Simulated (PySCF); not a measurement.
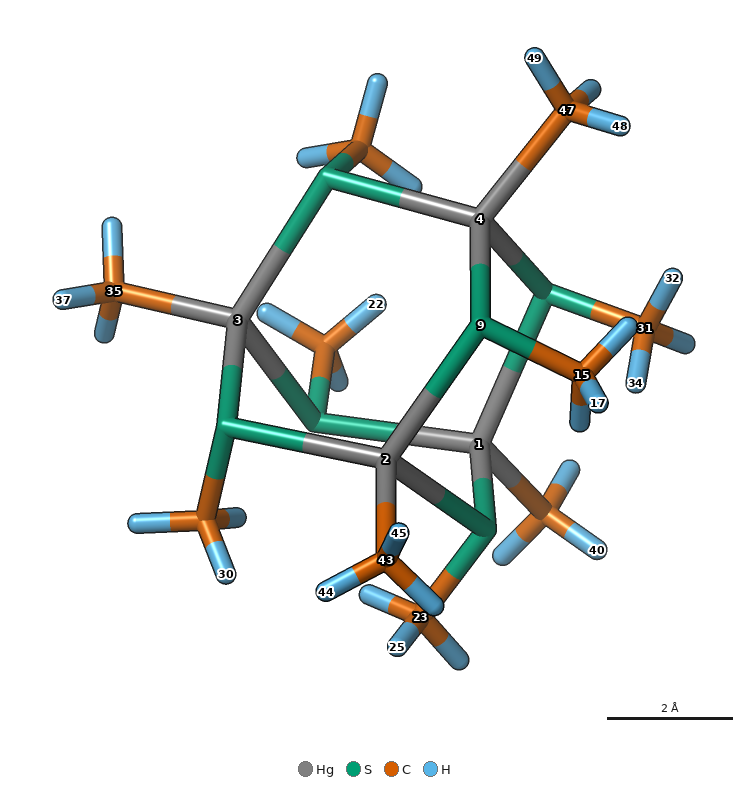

The input geometry (stick view, seen at a tilt; atoms are numbered from 1 in the order of the input). Sticks mark near contacts.

# Run report: C10H30Hg4S6 (charge −2), excited-state calculation

C10H30Hg4S6, charge −2, computed with TDDFT PBE/def2-SVP, vertical, gas phase, core orbitals frozen in the response (PySCF 2.14.0).

The geometry comes from this level: GFN2-xTB.

The program's output:
```
start: PBE on a coarse grid of 182597 points
cycle   1  E = -3388.1042737308  dE = -3.657e+01  |g| = 6.374e+00  |ddm| = 3.380e+01
cycle   2  E = -3196.9258024105  dE =  1.912e+02  |g| = 1.650e+01  |ddm| = 1.007e+02
cycle   3  E = -3395.8603467600  dE = -1.989e+02  |g| = 3.328e+00  |ddm| = 1.001e+02
cycle   4  E = -3392.8815523598  dE =  2.979e+00  |g| = 4.336e+00  |ddm| = 9.107e+00
cycle   5  E = -3396.1915465727  dE = -3.310e+00  |g| = 2.825e+00  |ddm| = 9.352e+00
cycle   6  E = -3398.2378657327  dE = -2.046e+00  |g| = 1.707e+00  |ddm| = 8.823e+00
cycle   7  E = -3399.2013994130  dE = -9.635e-01  |g| = 1.269e+00  |ddm| = 6.138e+00
cycle   8  E = -3399.6854566466  dE = -4.841e-01  |g| = 4.281e-01  |ddm| = 3.069e+00
cycle   9  E = -3399.7075383469  dE = -2.208e-02  |g| = 3.303e-01  |ddm| = 1.155e+00
cycle  10  E = -3399.7401413756  dE = -3.260e-02  |g| = 8.004e-02  |ddm| = 6.026e-01
cycle  11  E = -3399.7416929932  dE = -1.552e-03  |g| = 3.902e-02  |ddm| = 1.617e-01
cycle  12  E = -3399.7421015424  dE = -4.085e-04  |g| = 1.412e-02  |ddm| = 7.475e-02
cycle  13  E = -3399.7421340473  dE = -3.250e-05  |g| = 1.083e-02  |ddm| = 3.323e-02
cycle  14  E = -3399.7421674572  dE = -3.341e-05  |g| = 2.961e-03  |ddm| = 2.079e-02
final grid: 182597 points
cycle  15  E = -3399.7421546730  dE =  1.278e-05  |g| = 7.005e-03  |ddm| = 1.903e-02
cycle  16  E = -3399.7420647385  dE =  8.993e-05  |g| = 1.774e-02  |ddm| = 4.483e-02
cycle  17  E = -3399.7421698914  dE = -1.052e-04  |g| = 1.271e-03  |ddm| = 3.152e-02
cycle  18  E = -3399.7421716592  dE = -1.768e-06  |g| = 2.370e-04  |ddm| = 2.197e-03
cycle  19  E = -3399.7421703840  dE =  1.275e-06  |g| = 3.503e-05  |ddm| = 4.416e-04
converged SCF energy = -3399.7421703840

Static polarisability (au): isotropic 431.396, principal 398.957 446.245 448.986

Singlet excitations
state   eV       nm        f      main configurations
  1   2.7841    445.3   0.02860   H->L 0.94
  2   2.9675    417.8   0.02830   H-1->L 0.62, H-2->L 0.23
  3   2.9770    416.5   0.02827   H-2->L 0.60, H-1->L 0.22
  4   3.0692    404.0   0.00620   H-3->L 0.53, H->L+1 0.20, H-4->L 0.19
  5   3.0757    403.1   0.00609   H-4->L 0.52, H-3->L 0.20, H->L+2 0.18
  6   3.1913    388.5   0.00764   H->L+1 0.59, H-3->L 0.10

Triplet excitations (Tamm-Dancoff, eV): 2.6206 2.7184
```

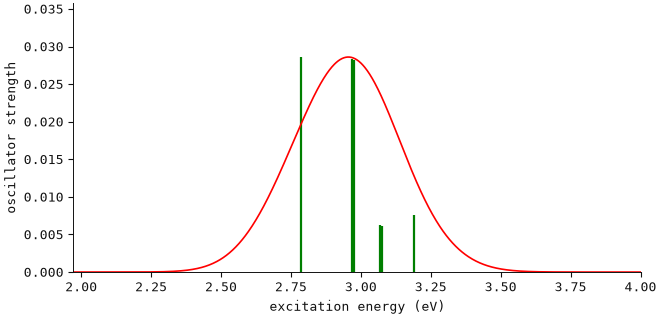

Computed excitations as sticks (degenerate states added up, dark ones marked on the axis), with a Gaussian envelope of 0.35 eV full width at half maximum, scaled to the tallest. Of the 6 states the lowest lies at 2.78 eV (f = 0.029); the strongest line is at 2.78 eV, or 445 nm (f = 0.029).

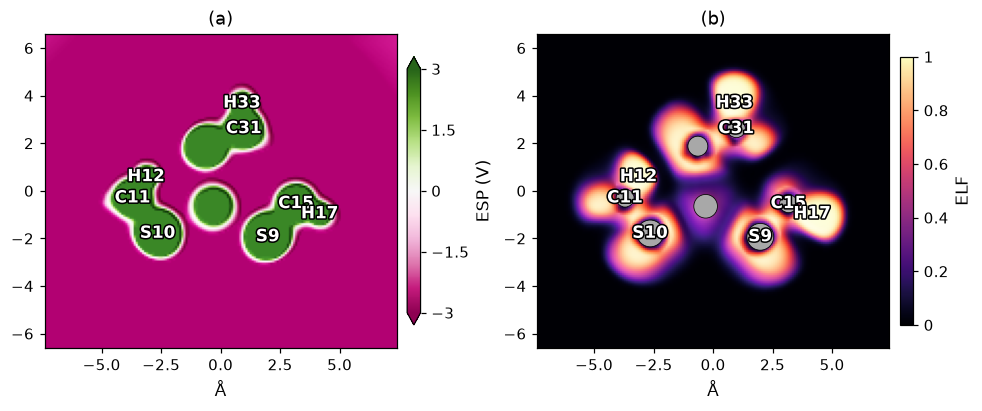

(a) molecular electrostatic potential; (b) electron localisation function on the plane of atoms S9, C15 and H17. Grey discs, where drawn, cover atomic cores. Atoms in the plane: S, C and H. C–H (1.09 Å): the ELF climbs to about 1 towards the hydrogen, as it does in any bond to H (a covalent bond by its length).

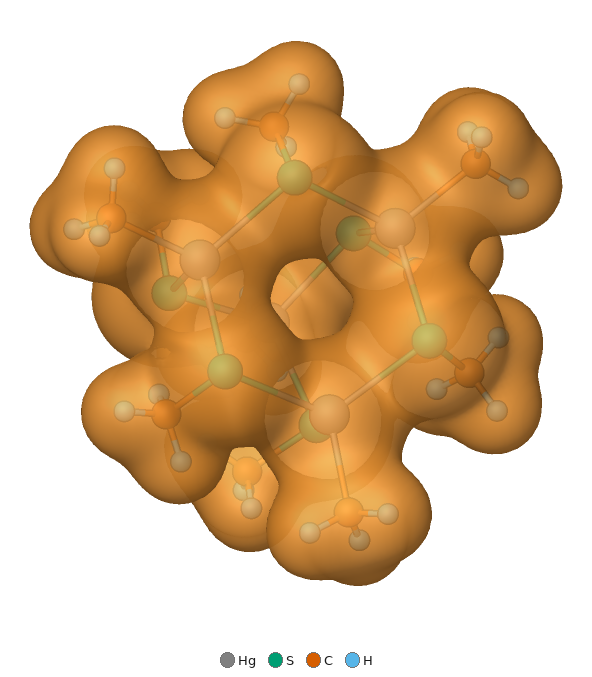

Isosurface of the total electron density at 0.05 e/Å³ (orange), seen at an oblique angle. At this value the surface is in one piece. On the grid the lowest density along these lines, outside the cores, is 1.2 e/Å³ (C–S, 1.82 Å), 0.58 e/Å³ (C–Hg, 2.26 Å), 0.32 e/Å³ (Hg–S, 2.71 Å) and 1.9 e/Å³ (C–H, 1.09 Å).

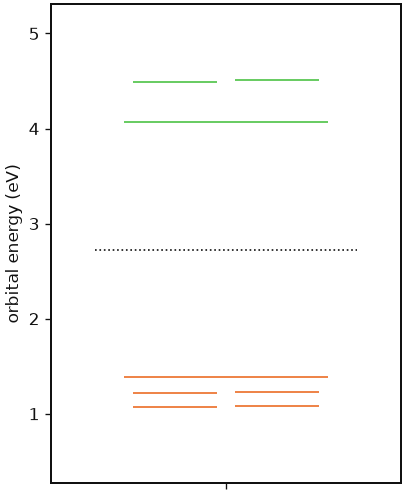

Orbital energies near the frontier; the dotted line parts filled from empty levels, and levels within 0.02 eV of each other stand side by side. Highest filled 1.38 eV, lowest empty 4.07 eV, 2.69 eV apart.

This output came from the following input.

The input:
```
{"job": {"kind": "uv", "basis": "def2-SVP", "grid": 1, "kgrid": 0, "vcut": null, "nstates": 6, "ntriplets": 2, "tda": false, "delta": ["ip_vertical"], "pop": true, "xc": "PBE"}, "charge": -2, "multiplicity": 1}
Hg     1.304432     1.311050     1.260683
Hg    -1.940304    -1.940317     1.185617
Hg     1.170885    -1.953225    -1.947146
Hg    -1.986449     1.185207    -1.925817
S     -0.547608    -0.044261     2.711179
S     -0.074065     2.742156    -0.580245
S      2.734495    -0.575407    -0.070032
S     -0.267420    -3.555573    -0.298600
S     -3.573699    -0.284982    -0.224037
S     -0.315145    -0.251969    -3.506051
C      0.902461     1.070930    -3.838878
H      0.983566     1.735251    -2.981862
H      0.547650     1.626091    -4.704565
H      1.863309     0.609304    -4.055443
C     -3.869769     0.933372     1.108262
H     -2.998329     1.006033     1.754624
H     -4.726258     0.585328     1.681876
H     -4.088500     1.896828     0.652969
C      3.624571     0.539051    -1.205799
H      3.960722    -0.044108    -2.060718
H      4.478759     0.946011    -0.668364
H      2.968511     1.343446    -1.529223
C      0.608078    -1.147307     3.591728
H      1.405486    -1.464736     2.923570
H      0.048643    -2.008748     3.951363
H      1.022431    -0.590093     4.430071
C      1.058627    -3.882895     0.917864
H      1.711240    -3.017659     1.005522
H      1.626991    -4.737374     0.556850
H      0.598350    -4.114589     1.875899
C     -1.171328     3.617174     0.584258
H     -2.035508     3.977916     0.030178
H     -0.613995     4.454339     1.000084
H     -1.483890     2.944896     1.379739
C      2.748401    -3.038970    -3.158083
H      2.878380    -2.591687    -4.145301
H      2.473401    -4.086034    -3.295014
H      3.708507    -3.008107    -2.638623
C      2.616343     2.600723     2.579513
H      2.068158     2.952716     3.455700
H      2.980804     3.477542     2.040752
H      3.485450     2.042648     2.933337
C     -3.019695    -3.142067     2.769056
H     -2.582260    -4.134193     2.892647
H     -4.070196    -3.266931     2.502308
H     -2.974458    -2.625010     3.729631
C     -3.163057     2.776553    -3.023215
H     -4.008165     3.136266    -2.433334
H     -3.550749     2.392128    -3.967715
H     -2.514522     3.626941    -3.243087
```

The first line tells a small driver script what to run in PySCF; the rest is the geometry in Å.

Launched with:
```bash
OMP_NUM_THREADS=2 python <driver script> task.json out
```

Results in brief:

- outcome: converged
- total energy: −3399.742170 hartree
- HOMO: 1.38 eV
- LUMO: 4.07 eV
- mean polarisability: 431.40 a.u.
- lowest singlet excitation: 2.78 eV
- hardware: 2 CPU threads, shared host
- wall time: 77 s (CPU time 2.4 min)
- peak memory: 1.6 GiB

Remarks:

Spin–orbit coupling is left out, which matters for the heavy atoms. Checks after the run noted: ip_vertical: open-shell SCF did not converge. The basis has no diffuse functions, and an anion's excited states can lie above the energy that detaches an electron; such roots aren't bound states. The highest filled orbital lies above zero: either the extra electron isn't bound at this level, or the self-interaction error of the functional lifts the level.

Hardware used: 2 threads of AMD EPYC 7B13. The machine was shared with other jobs.
